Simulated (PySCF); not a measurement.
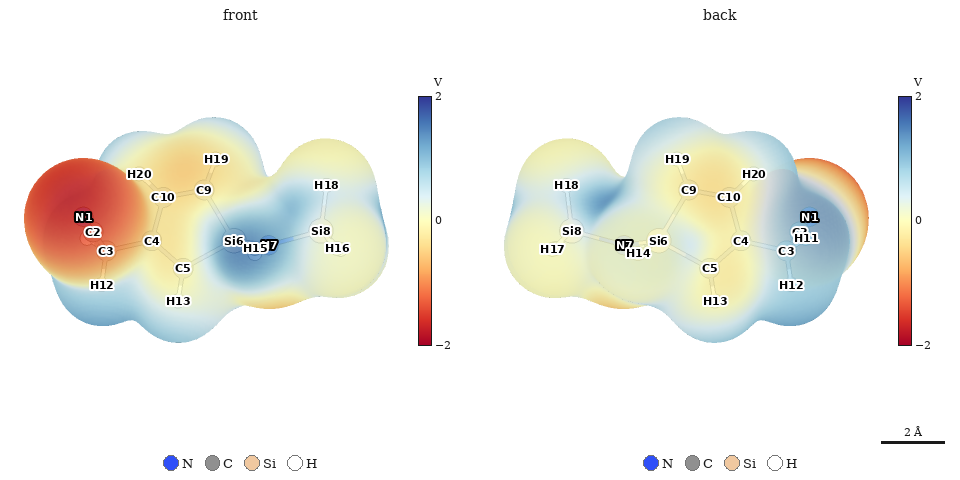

C6H10N2Si2. The molecular electrostatic potential painted on the density surface at 0.001 e/bohr³, seen from the front and from behind; red is negative and blue positive.

Geometry: GFN2-xTB.

Level of theory: PBE0/pcSseg-1, SCF density, gas phase, non-relativistic (PySCF 2.14.0).

```csv
atom,x (Å),y (Å),z (Å)
N,4.0119,-0.4112,-1.6752
C,3.5669,-0.5473,-0.6310
C,2.9762,-0.7119,0.6737
C,1.5401,-0.2517,0.6323
C,0.4725,-1.0498,0.7325
Si,-1.0973,-0.0091,0.6224
N,-2.0865,-0.4976,-0.7085
Si,-3.6998,0.0119,-1.0906
C,-0.0204,1.5292,0.3936
C,1.2658,1.1726,0.4370
H,3.5484,-0.1123,1.3894
H,3.0400,-1.7659,0.9581
H,0.5623,-2.1130,0.8795
H,-1.9094,0.0242,1.8368
H,-1.5765,-0.9001,-1.4792
H,-4.1418,-0.8794,-2.1623
H,-4.4823,-0.1458,0.1327
H,-3.7498,1.4100,-1.5315
H,-0.3233,2.5537,0.2555
H,2.0978,1.8563,0.3317
```

Question: Describe the electrostatic potential map.

Answer: The most negative region (about −1.7 V) lies over N1, the most positive (about +1.4 V) over H15. N1 is a likely acceptor of a hydrogen bond.

Timing: the PBE0/pcSseg-1 NMR shielding run behind this (20 atoms in its input) took 2.1 min of wall time on one thread of Arm Neoverse N1, with a peak memory of 1.1 GiB. The host was shared with other jobs.
